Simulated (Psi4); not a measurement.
# C5H10O2 (SMILES CC1OCCCO1) at wB97M-V/6-31G(d) (spherical functions)

Aim: the energy change on altering one bond length of C5H10O2 at wB97M-V/6-31G* (spherical functions), from 2 runs. 

Program for the calculation: Psi4 1.11.

1 further run of the same task is left out (it didn't finish).

## Step 1: The molecule

The species is C5H10O2 (17 atoms), meant as a singlet with charge 0. SMILES: `CC1OCCCO1`. The shape is that of a PBE0-D4/def2-TZVP optimisation. This is one conformer, not always the lowest.

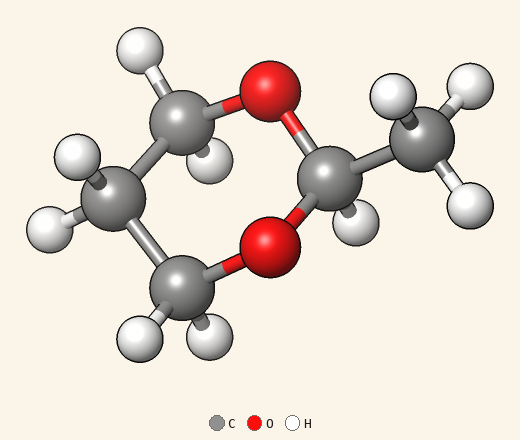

Viewed from a chosen angle; carbon grey, oxygen red, hydrogen white.

## Step 2: A single-point energy at wB97M-V/6-31G(d) (spherical functions)

c5h10o2.in reads:

```
memory 2.2 GB

molecule system {
  0 1
  C
  C 1 1.500615
  O 2 1.401245 1 108.54159
  C 3 1.412415 2 111.54368 1 179.55019
  C 4 1.516713 3 110.45106 2 57.00486
  C 5 1.516719 4 108.43078 3 -52.60034
  O 2 1.401243 3 111.86127 4 -60.71749
  H 1 1.090118 2 109.9772 7 58.87044
  H 1 1.090832 8 109.0916 2 119.91386
  H 1 1.090132 8 109.34365 9 119.23057
  H 2 1.107983 7 108.20571 6 -58.38174
  H 4 1.090998 3 106.67606 2 179.04481
  H 4 1.102185 12 108.03031 3 -117.68346
  H 5 1.09335 4 109.51336 12 -51.95393
  H 5 1.093994 14 108.27192 6 120.60973
  H 6 1.10218 7 109.53514 2 64.26767
  H 6 1.090999 16 108.0297 7 -115.83029
  symmetry c1
  no_reorient
  no_com
}

set {
  basis 6-31G*
  puream true
  e_convergence 1e-09
  d_convergence 1e-08
  scf_type pk
  dft_radial_points 99
  dft_spherical_points 590
}

e, wfn = energy("wb97m-v", return_wfn=True)
```

On the command line:

```bash
$ psi4 -i c5h10o2.in -o c5h10o2.out -n 1
```

c5h10o2.out:

```text
[...]
  Running in c1 symmetry.
[...]
  Nuclear repulsion =  342.935335002571378
[...]
  Multiplicity = 1
[...]
  Nalpha       = 28
  Nbeta        = 28
[...]
    Number of basis functions: 118
[...]
   @RKS iter   1:  -346.63432118373009   -3.87019e-01   5.37062e-03 ADIIS/DIIS
[...]
   @RKS iter  11:  -346.83584500994795   -1.87015e-11   6.80467e-09 DIIS
[...]
    Orbital Energies [Eh]
    ---------------------
    Doubly Occupied:
       1A    -19.347666     2A    -19.347647     3A    -10.441417
       4A    -10.395388     5A    -10.395383     6A    -10.346933
       7A    -10.330550     8A     -1.203267     9A     -1.131285
      10A     -0.924184    11A     -0.847745    12A     -0.793491
      13A     -0.741799    14A     -0.691782    15A     -0.605083
      16A     -0.604471    17A     -0.590994    18A     -0.553112
      19A     -0.546092    20A     -0.500182    21A     -0.494090
      22A     -0.477807    23A     -0.474800    24A     -0.447192
      25A     -0.416542    26A     -0.412814    27A     -0.362880
      28A     -0.355315
[...]
  @RKS Final Energy:  -346.83584500994795
   => Energetics <=
    Nuclear Repulsion Energy =            342.9353350025713780
    One-Electron Energy =               -1150.9105105126609487
    Two-Electron Energy =                 494.7751516278024155
    DFT Exchange-Correlation Energy =     -33.8489758975552775
    Empirical Dispersion Energy =           0.0000000000000000
    VV10 Nonlocal Energy =                  0.2131547698945010
    Total Energy =                       -346.8358450099479455
[...]
 Multipole Moments:
 ------------------------------------------------------------------------------------
     Multipole            Electronic (a.u.)      Nuclear  (a.u.)        Total (a.u.)
 ------------------------------------------------------------------------------------
 L = 1.  Multiply by 2.5417464519 to convert [e a0] to [Debye]
 Dipole X            :         -0.8364511            1.0360386            0.1995875
 Dipole Y            :         -0.4656846            0.5768122            0.1111276
 Dipole Z            :         -0.6995621            1.3367171            0.6371550
 Magnitude           :                                                    0.6768686
[...]
```

Run time: 9.3 min. Hardware: 1 thread of Intel Xeon Platinum 8375C at 2.90GHz (Ice Lake), shared host; peak memory 0.98 GiB.

## Step 3: The distorted shape, same level

job.dat reads:

```
memory 2.2 GB

molecule {
  C      2.540860     0.227560    -0.711346
  C      1.112890    -0.233330    -0.693286
  O      0.374250     0.569960    -1.572276
  C     -0.983410     0.182560    -1.612246
  C     -1.589180     0.229990    -0.222566
  C     -0.708760    -0.577260     0.712124
  O      0.633350    -0.146840     0.620504
  H      3.140180    -0.390490    -0.042626
  H      2.589840     1.265050    -0.377986
  H      2.941660     0.158740    -1.722786
  H      1.021380    -1.286020    -1.026596
  H     -1.483530     0.864900    -2.301136
  H     -1.063810    -0.836910    -2.023376
  H     -1.632960     1.266850     0.121554
  H     -2.606950    -0.171070    -0.233406
  H     -0.770750    -1.647690     0.456904
  H     -1.151860    -0.403380     2.277870
  symmetry c1
}

set {
  basis 6-31G*
  puream true
  e_convergence 1e-09
  d_convergence 1e-08
  scf_type pk
  dft_radial_points 99
  dft_spherical_points 590
}

e = energy("wb97m-v")
```

On the command line:

```bash
$ psi4 -n 1 job.dat job.out
```

job.out:

```text
[...]
  Running in c1 symmetry.
[...]
  Nuclear repulsion =  340.719483532466938
[...]
  Multiplicity = 1
[...]
  Nalpha       = 28
  Nbeta        = 28
[...]
    Number of basis functions: 118
[...]
   @RKS iter   1:  -346.54640414519122   -5.28762e-01   5.45290e-03 DIIS/ADIIS
[...]
   @RKS iter  12:  -346.76064604433617   -2.14300e-11   9.43807e-09 DIIS
[...]
    Orbital Energies [Eh]
    ---------------------
    Doubly Occupied:
       1A    -19.357117     2A    -19.353682     3A    -10.448939
       4A    -10.439978     5A    -10.402331     6A    -10.353740
       7A    -10.334911     8A     -1.210618     9A     -1.138135
      10A     -0.927491    11A     -0.852912    12A     -0.786796
      13A     -0.741740    14A     -0.696891    15A     -0.611380
      16A     -0.600438    17A     -0.595827    18A     -0.555361
      19A     -0.536232    20A     -0.502143    21A     -0.492223
      22A     -0.481247    23A     -0.465569    24A     -0.447582
      25A     -0.422865    26A     -0.394011    27A     -0.367808
      28A     -0.352889
[...]
  @RKS Final Energy:  -346.76064604433617
   => Energetics <=
    Nuclear Repulsion Energy =            340.7194835324669384
    One-Electron Energy =               -1146.2097438769869768
    Two-Electron Energy =                 492.2571615942695757
    DFT Exchange-Correlation Energy =     -33.7405457399666489
    Empirical Dispersion Energy =           0.0000000000000000
    VV10 Nonlocal Energy =                  0.2129984458809169
    Total Energy =                       -346.7606460443361698
[...]
 Multipole Moments:
 ------------------------------------------------------------------------------------
     Multipole            Electronic (a.u.)      Nuclear  (a.u.)        Total (a.u.)
 ------------------------------------------------------------------------------------
 L = 1.  Multiply by 2.5417464519 to convert [e a0] to [Debye]
 Dipole X            :          0.6194117           -1.0571865           -0.4377748
 Dipole Y            :          1.0522655           -1.4290068           -0.3767413
 Dipole Z            :         -0.4390665            0.0679368           -0.3711298
 Magnitude           :                                                    0.6865261
[...]
```

It took 9.9 min on 1 thread of Intel Xeon Platinum 8375C at 2.90GHz (Ice Lake), shared host; peak memory 0.97 GiB.

## Step 4: Summary of results

At wB97M-V/6-31G* (spherical functions):

| quantity | value |
| --- | --- |
| first shape: total energy | -346.83585 Eh |
| first shape: dipole moment | 1.72 D |
| first shape: HOMO energy | -9.67 eV |
| first shape: LUMO energy | 4.86 eV |
| first shape: HOMO–LUMO gap | 14.53 eV |
| distorted shape: total energy | -346.76065 Eh |
| distorted shape: dipole moment | 1.74 D |
| distorted shape: HOMO energy | -9.60 eV |
| distorted shape: LUMO energy | 2.36 eV |
| distorted shape: HOMO–LUMO gap | 11.96 eV |
| energy change with the C6–H17 bond stretched from 1.091 to 1.637 Å | 2.046 eV |

**Reading.** With the C6–H17 bond stretched from 1.091 to 1.637 Å the energy rises by 2.05 eV (47 kcal/mol). The first shape isn't relaxed at this level, so the change isn't measured from a minimum.
